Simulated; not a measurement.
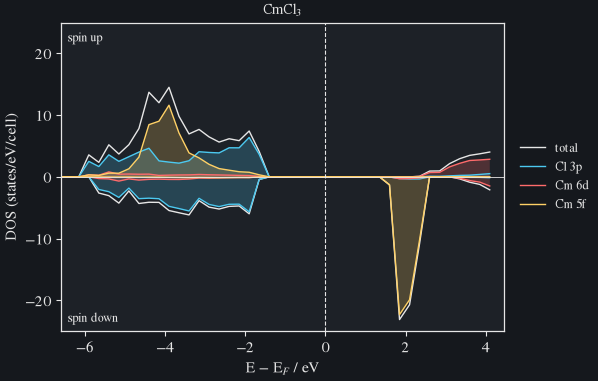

Density of states of CmCl3, space group P1, 8 atoms in the cell. Computed with an electronic-structure code: DFT with PBE, PAW plane waves, U = 2.88 eV, J = 0.94 eV on Cm f, spin-polarised, 3×3×5 k mesh, 420 eV cutoff. Energies are counted from the Fermi level. The partial curves are projected on Löwdin-orthogonalised atomic shells. Spin-down states are drawn negative.

There is a gap; over the k points computed it is 3.23 eV. By projected weight, the top eV of the valence band is Cl 3p (90 %); the bottom eV of the conduction band is Cm 5f almost alone. The gap is of charge-transfer type, from anion p to metal f states. The upper group of valence states starts about 4.4 eV under the valence-band top (which lies at −1.5 eV on this axis), with a gap beneath it; it holds about 50 electrons a cell. The two spin channels differ: the cell has a net moment of 14.0 μB, with spin up in the majority.

The run may have settled in a state above the lowest, so this need not be the ground state. The atoms aren't at rest in this cell (largest force 5.0 eV/Å), so the relaxed material can differ. The cell is at 7 GPa in this functional. Spin-orbit coupling is left out, which matters for Cm.

The run behind this (8 atoms in its input) needed 66 s of wall time on one thread (processor not recorded). The program was a development build.
